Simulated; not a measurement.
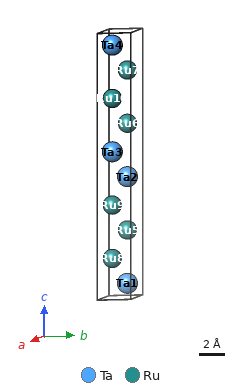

This is the input geometry for a relaxation of a crystal of Ta$_{2}$Ru$_{3}$ (a generated structure, set up in P6_3/mmc) (coarse preliminary run). The picture is a spheres-only view of the cell of the calculation, seen slightly off an axis.

Theory: DFT PBE, scalar-relativistic, plane waves, PAW.

Input file:
```yaml
crystal:
  lattice:
    - [2.78148433, 0.0, 0.0]
    - [-1.39074217, 2.40883609, 0.0]
    - [0.0, 0.0, 21.97840422]
  atoms:
    - { symbol: Ta, position: [0.33333333, 0.66666667, 0.05] }
    - { symbol: Ta, position: [0.33333333, 0.66666667, 0.45] }
    - { symbol: Ta, position: [0.66666667, 0.33333333, 0.55] }
    - { symbol: Ta, position: [0.66666667, 0.33333333, 0.95] }
    - { symbol: Ru, position: [0.33333333, 0.66666667, 0.25] }
    - { symbol: Ru, position: [0.33333333, 0.66666667, 0.65] }
    - { symbol: Ru, position: [0.33333333, 0.66666667, 0.85] }
    - { symbol: Ru, position: [0.66666667, 0.33333333, 0.15] }
    - { symbol: Ru, position: [0.66666667, 0.33333333, 0.35] }
    - { symbol: Ru, position: [0.66666667, 0.33333333, 0.75] }
basis:
  ecutwfc: 420
kpoints:
  mp_grid: { grid: [6, 6, 1] }
hamiltonian:
  xc: pbe
scf:
  occupations: { method: gaussian, width: 0.1 }
  lower_state_search: "off"
output:
  forces: true
  stress: true
  eigenvalues: true
relax:
  adjacent_minimum: "off"
  f_tol: 0.04
  max_steps: 70
  cell: { stress_tol: 0.4 }
```

Run as
```bash
dft run input.yaml --threads 1 --pin off --max-ram 2560MiB --backend cpu --events-out ev --progress --plain --runs-dir out
```

**What does the optimiser find from here?**

The largest moves relative to the cell, 0.20 Å, are those of Ru6, Ru7, Ru8 and Ru9. Ru7 goes along −c. By element the largest moves are Ru 0.20 Å, Ta 0.16 Å. The volume changes by +6.4 %, with a = b 2.781 → 2.804 Å (+0.8 %), c 21.978 → 23.011 Å (+4.7 %). Some distances before and after: Ta1–Ta4 2.722 → 3.082 Å, Ta1–Ru8 2.722 → 2.845 Å, Ru5–Ru8 2.722 → 2.653 Å, Ru10–Ru10 2.781 → 2.804 Å. The space group stays P6_3/mmc (No. 194). After 5 accepted moves (7 points after the start) the energy has fallen by 186 meV per atom. The largest force component goes from 3.2 to 0.00026 eV/Å. The pressure goes from 18.64 to 0.02 GPa. The line search rejected the trial step at point 2 of the run, counted from 0. At 1 point the geometry stayed and the basis and grid were re-selected for the new cell (energy shift of 0.5 meV per atom at most each time). The run took 86 s on 1 thread of Intel(R) Xeon(R) Processor @ 2.50GHz (Skylake/Cascade Lake) (shared host), peak memory 0.5 GiB.

The structure at the end:

```
Ta Ru
1.0
     2.80396    0.00000    0.00000
    -1.40198    2.42830    0.00000
     0.00000    0.00000   23.01137
Ta Ru
4 6
Direct
  0.33333 0.66667 0.05699
  0.33333 0.66667 0.44301
  0.66667 0.33333 0.55699
  0.66667 0.33333 0.94301
  0.33333 0.66667 0.25000
  0.33333 0.66667 0.65866
  0.33333 0.66667 0.84134
  0.66667 0.33333 0.15866
  0.66667 0.33333 0.34134
  0.66667 0.33333 0.75000
```

After the run, drawn alike:

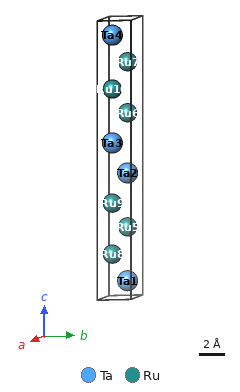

Limits of the set-up: the k-point mesh may be coarse for a cell with partly filled bands.
